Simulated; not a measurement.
**CH4AlNO···HCl: density, localisation and related maps**

Input file:

```
crystal:
  periodic: [false, false, false]
  atoms:
    - { symbol: Al, position_ang: [-0.8241, -0.7299, -0.656] }
    - { symbol: Cl, position_ang: [0.8424, -0.5079, -2.6418] }
    - { symbol: "N", position_ang: [0.2902, 0.4095, 0.0582] }
    - { symbol: C, position_ang: [0.8233, 1.0083, 1.2541] }
    - { symbol: H, position_ang: [1.0079, 0.2284, -1.0523] }
    - { symbol: O, position_ang: [-2.1433, -1.6867, -0.765] }
    - { symbol: H, position_ang: [1.1846, 2.014, 1.0194] }
    - { symbol: H, position_ang: [0.0463, 1.1016, 2.0151] }
    - { symbol: H, position_ang: [1.651, 0.4321, 1.6798] }
    - { symbol: H, position_ang: [-2.8782, -2.2693, -0.9116] }
basis:
  gaussian: { orbitals: def2-SVP }
hamiltonian:
  xc: pbe
  dispersion: d4
relax:
  f_tol: 0.15
  max_steps: 25
  restrain:
    - { distance: [4, 1], at: 1.33, k: 30.0 }
    - { distance: [0, 1], at: 3.53, k: 30.0 }
    - { distance: [4, 2], at: 2.32, k: 30.0 }
output:
  orbitals: {}
```

Launched as:

```sh
dft run input.yaml --threads 2 --pin off --max-ram 3072MiB --backend cpu --events-out ev --progress --plain --runs-dir out
```

The fields are those of the run's last geometry, not of the input's.

The calculation used RKS PBE-D4/def2-SVP.

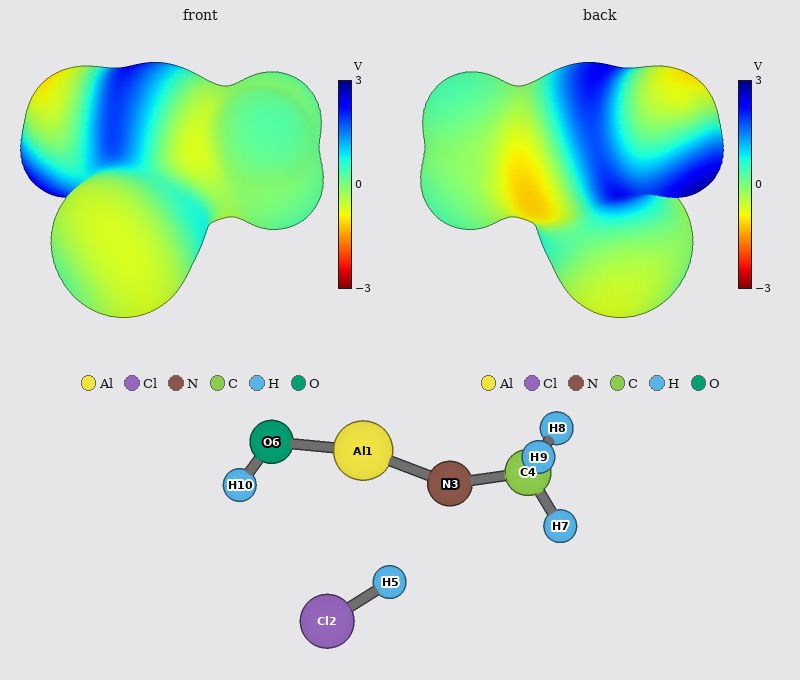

Figure 1. The molecular electrostatic potential painted on the density surface at 0.002 e/bohr³, seen from the front and from behind; the colour scale runs from red (negative) to blue (positive). The bare structure is drawn below in the same view.

**Where is the surface potential most negative and most positive?**

The most negative region (about −1.1 V) lies over N3, the most positive (about +2.6 V) over H10. Cl2 shows a σ-hole: about +0.2 V at the tip opposite its bond, against about −0.4 V on its flanks. N3 is a likely acceptor of a hydrogen bond.

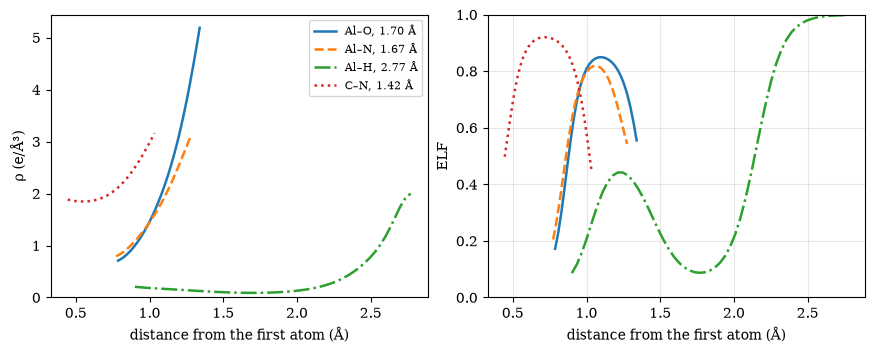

Figure 2. Total electron density and ELF along straight lines between neighbouring atoms. The curves leave out the atomic cores.

**What can be read from the curves?**

Al–O (1.70 Å): ρ is about 0.84 e/Å³ halfway; the ELF peaks at about 0.85 in the valence shell of O, 0.6 Å from its nucleus, and is about 0.40 at the midpoint.
Al–N (1.67 Å): ρ is about 0.91 e/Å³ halfway; the ELF peaks at about 0.80 in the valence shell of N, 0.6 Å from its nucleus, and is about 0.40 at the midpoint.
Al1···H5 (2.77 Å): the density falls to about 0.09 e/Å³ on the way; the ELF climbs to about 1 towards the hydrogen.
C–N (1.42 Å): the density is about 2 e/Å³ at the midpoint; the ELF peaks at about 0.90 between the atoms: a shared electron pair.

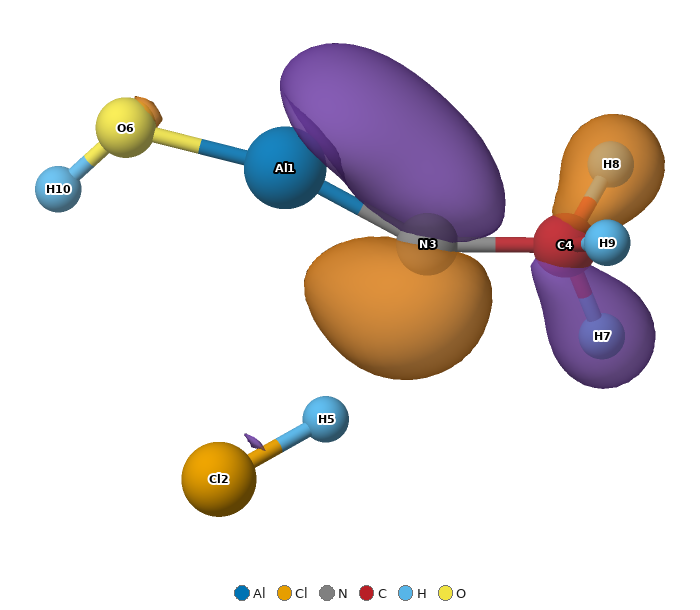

Figure 3. The HOMO−1 at ±0.15 Å⁻³ᐟ² (orange and purple are the two phases), seen at a tilt.

**What is the character of this orbital?**

Its weight (Hirshfeld) is mainly on N3 (about 50 %), Al1 (about 25 %) and C4 (about 10 %). Its energy is −5.25 eV.

Time and hardware: the PBE-D4/def2-SVP relaxation behind this (10 atoms in its input) took 38 s (wall time) on 2 threads of AMD EPYC 7B13 (Zen 3), with a peak memory of 0.2 GiB. The host was shared, so the time is rough. The program was a development build.
